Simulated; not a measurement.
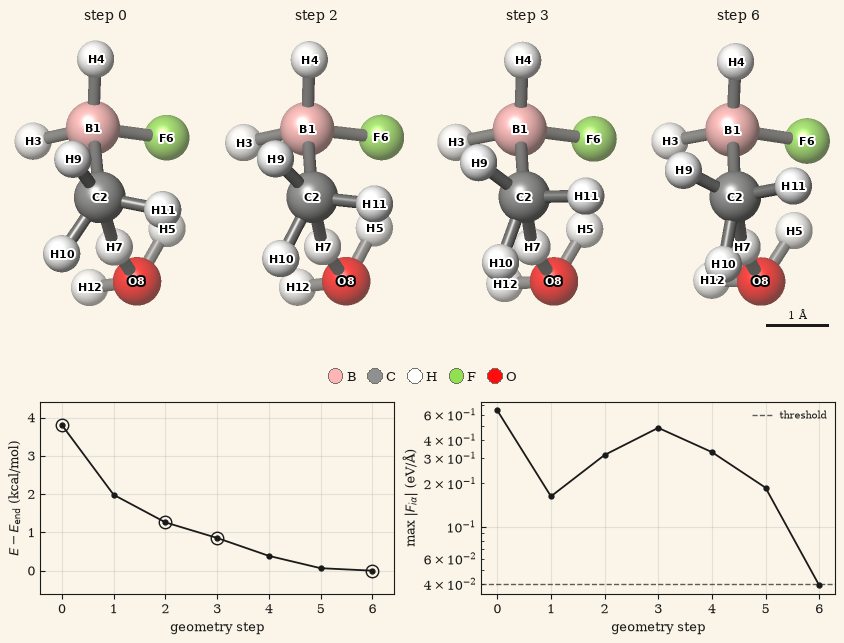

Frames of a constrained relaxation of CH8BFO, marked on the history of the run. Style: ball-and-stick. Shown from a free direction.

The reaction that was planned forms B1–F6, H5–O8, C2–H7 and breaks B1–C2, H5–F6, H7–O8 (atoms numbered from 1 in input order).

All numbers below come from an electronic-structure code, RKS PBE0-D4/def2-SVP. (held fixed: the distance between atoms 1 (B) and 6 (F), the distance between atoms 5 (H) and 8 (O), the distance between atoms 2 (C) and 7 (H), the distance between atoms 1 (B) and 2 (C), the distance between atoms 5 (H) and 6 (F), the distance between atoms 7 (H) and 8 (O), counting from 1; force threshold 0.04 eV/Å; at most 150 steps)

Q: What happens along the run?

A: After 6 geometry steps the energy has fallen by 3.80 kcal/mol. The largest force component left free by the constraints goes from 0.64 to 0.039 eV/Å. The largest move after the best rigid fit is that of H10, 0.49 Å. Largest moves by element: H 0.49 Å, O 0.15 Å, F 0.13 Å, B 0.11 Å, C 0.04 Å. Among the contacts that change: B1–H4 1.186 → 1.216 Å, B1–H3 1.205 → 1.234 Å, C2–H10 1.103 → 1.115 Å, C2–H11 1.093 → 1.100 Å. Bond angles that change, for instance: B1–C2–H10 124.3° → 133.4°, B1–C2–H11 114.9° → 108.2°, C2–B1–H4 110.2° → 103.8°. From step 0 to 2: H9 moves most (0.16 Å), energy −2.54 kcal/mol. From step 2 to 3: H atoms move most (0.16 Å), energy −0.41 kcal/mol. From step 3 to 6: H10 moves most (0.19 Å), energy −0.85 kcal/mol.

```csv
step,"E − E(0), kcal/mol","largest force component, eV/Å"
0,0.00,0.6419
1,-1.82,0.1627
2,-2.54,0.3153
3,-2.95,0.4864
4,-3.42,0.3301
5,-3.74,0.1869
6,-3.80,0.0393
```

The PBE0-D4/def2-SVP run behind this (12 atoms in its input) took 9.5 s of wall time on 4 threads of Arm Neoverse V2. Command: `dft run in.yaml --threads 4 --pin off --events-out ev --progress --plain --max-ram 9574MiB`. The host was shared, so the time is rough. The program was a development build.
